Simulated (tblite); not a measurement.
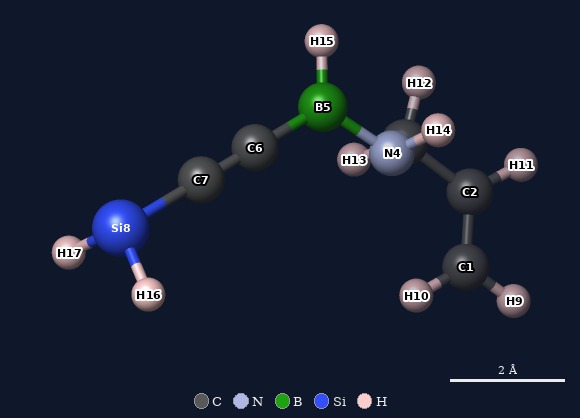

This is the input geometry for a relaxation of C₅H₉BNSi (multiplicity 2). Style: ball-and-stick. Shown at a tilt.

Computed with tblite, GFN2-xTB geometry optimisation, gas phase.

```xyz
17

C    -2.5687    1.4108   -0.6499
C    -2.6492    0.0840   -0.6531
C    -1.3973   -0.7716   -0.5611
N    -0.7358   -0.5483    0.7127
B     0.5693   -1.3506    0.7732
C     1.8967   -0.6165    0.9646
C     2.9479   -0.0350    1.1210
Si    4.5279    0.8386    1.3657
H    -3.4811    1.9998   -0.7133
H    -1.6250    1.9234   -0.5846
H    -3.6171   -0.4059   -0.7153
H    -1.7026   -1.8403   -0.6774
H    -0.7401   -0.4891   -1.3994
H    -1.3418   -0.9404    1.4763
H     0.5555   -2.5174    0.6597
H     4.2957    2.0297    2.2013
H     5.0586    1.2408    0.0562
```

> What does the optimiser find from here?

H15 moves most after the best rigid fit: 2.06 Å. Largest moves by element: H 2.06 Å, B 1.08 Å, C 0.78 Å, N 0.36 Å, Si 0.32 Å. Among the contacts that change: N4–B5 1.533 → 1.395 Å, N4–H14 1.051 → 1.010 Å, C7–Si8 1.822 → 1.786 Å, B5–C6 1.529 → 1.499 Å. Among the angles between lasting bonds that change: C3–N4–B5 110.0° → 127.3°, B5–N4–H14 105.5° → 120.1°, C7–Si8–H17 109.0° → 121.5°. Among other motions, groups turn about C2–C3 by about 55°. Over 184 geometry steps the energy falls by 1.570 eV.

Step by step:

| step | E − E(0), eV |
| --- | --- |
| 0 | 0.0000 |
| 1 | -0.0697 |
| 2 | -0.1314 |
| 3 | -0.1583 |
| 4 | -0.1970 |
| 5 | -0.2248 |
| 6 | -0.2627 |
| 7 | -0.3038 |
| 8 | -0.3315 |
| 9 | -0.3578 |
| 10 | -0.3776 |
| 19 | -0.6899 |
| 28 | -1.0174 |
| 37 | -1.1657 |
| 47 | -1.2682 |
| 56 | -1.3847 |
| 65 | -1.4391 |
| 74 | -1.4612 |
| 83 | -1.4790 |
| 92 | -1.4874 |
| 102 | -1.5097 |
| 111 | -1.5421 |
| 120 | -1.5496 |
| 129 | -1.5565 |
| 138 | -1.5632 |
| 147 | -1.5669 |
| 157 | -1.5679 |
| 166 | -1.5683 |
| 175 | -1.5691 |
| 184 | -1.5697 |

The structure at the end:

```xyz
17

C    -2.4500    1.1932   -0.6860
C    -2.7698   -0.0777   -0.5327
C    -1.8357   -1.1530   -0.0454
N    -0.5639   -0.6644    0.4139
B     0.6828   -0.8631   -0.1789
C     1.8987   -0.2291    0.4254
C     2.9084    0.2826    0.9056
Si    4.3856    1.0132    1.5932
H    -3.1600    1.9190   -1.0438
H    -1.4590    1.5575   -0.4699
H    -3.7671   -0.4296   -0.7648
H    -2.3425   -1.7083    0.7597
H    -1.6607   -1.8578   -0.8656
H    -0.6493   -0.0753    1.2299
H     0.7666   -1.5340   -1.1404
H     4.3211    1.8406    2.7828
H     5.6876    0.7981    0.9938
```

After the run, drawn alike:

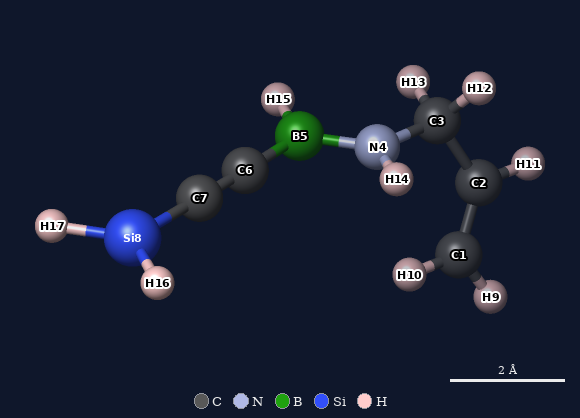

The GFN2-xTB geometry optimisation behind this (17 atoms in its input) needed 2.1 s of wall time on one thread of Intel Xeon at 2.7 GHz, with a peak memory of 0.18 GiB. The host was shared with other jobs, which can slow a run.
